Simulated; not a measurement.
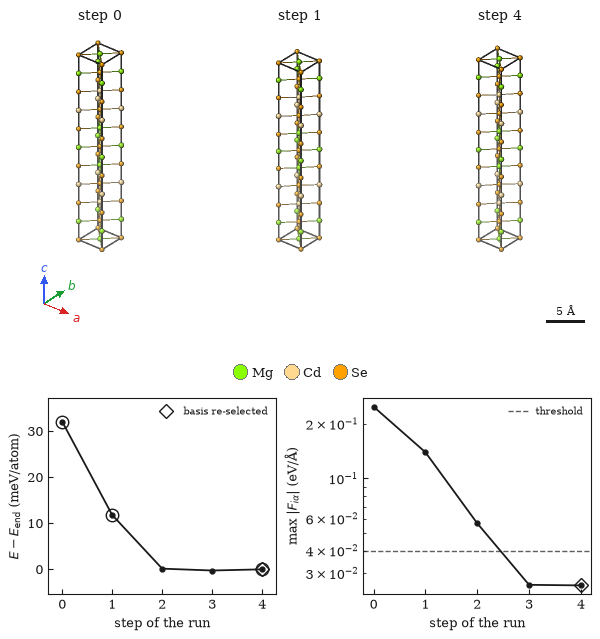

Frames of a relaxation of a crystal of Mg$_{3}$Cd$_{2}$Se$_{5}$ (a generated structure, set up in I4/mmm) (coarse preliminary run), marked on the history of the run. A ball-and-stick model of the conventional cell (2 times the calculation's cell), seen from a free direction. Lengths and directions refer to the drawn axes.

These are results of DFT PBE, scalar-relativistic, plane waves, PAW, not measurements. Settings: plane-wave cutoff 420 eV; k-point mesh 6 × 6 × 6; occupations gaussian; smearing width 0.1 eV; no spin polarisation; cell and atoms relaxed; force threshold 0.04 eV/Å; at most 70 steps.

### What happens along the run?

After 3 accepted moves (4 points after the start) the energy has fallen by 32.1 meV per atom. The largest force component goes from 0.25 to 0.026 eV/Å. Pressure: −4.18 GPa at the start and −0.01 GPa at the end. At 1 point the geometry stayed and the basis and grid were re-selected for the new cell (energy shift of 0.3 meV per atom at most each time). The largest moves relative to the cell, 0.086 Å, are those of Se atoms. Largest moves by element: Se 0.086 Å, Mg 0.070 Å, Cd 0.027 Å. The volume changes by −8.1 %, with a = b 4.081 → 3.966 Å (−2.8 %), c 28.856 → 28.082 Å (−2.7 %). Among the contacts that change: Mg–Se 2.886 → 2.722 Å, Mg–Se 2.886 → 2.805 Å, Cd–Se 2.886 → 2.805 Å, Cd–Se 2.886 → 2.909 Å. The space group stays I4/mmm (No. 139). Energy changes below include the shifts from bases selected anew. From step 0 to 1: Se atoms move most (0.10 Å), volume −12.7 %, energy −20.3 meV per atom. From step 1 to 4: volume +5.4 %, energy −11.8 meV per atom.

```csv
step,"E − E(0), meV/atom","largest force component, eV/Å","pressure, GPa","volume, Å³/atom",note
0,0.00,0.2488,-4.18,24.027,
1,-20.28,0.1395,3.55,20.964,
2,-31.94,0.0566,-0.47,22.257,
3,-32.34,0.0259,-0.01,22.090,
4,-32.09,0.0257,-0.01,22.090,"same geometry, new basis"
```

The PBE cell relaxation behind this (10 atoms in its input) needed 49 s (wall time) on 4 threads of Arm Neoverse V1, with a peak memory of 1 GiB. The command was `dft run input.yaml --threads 4 --pin off --max-ram 8192MiB --backend cpu --events-out ev --progress --plain --runs-dir out`. The host was shared with other jobs. The program was a development build.
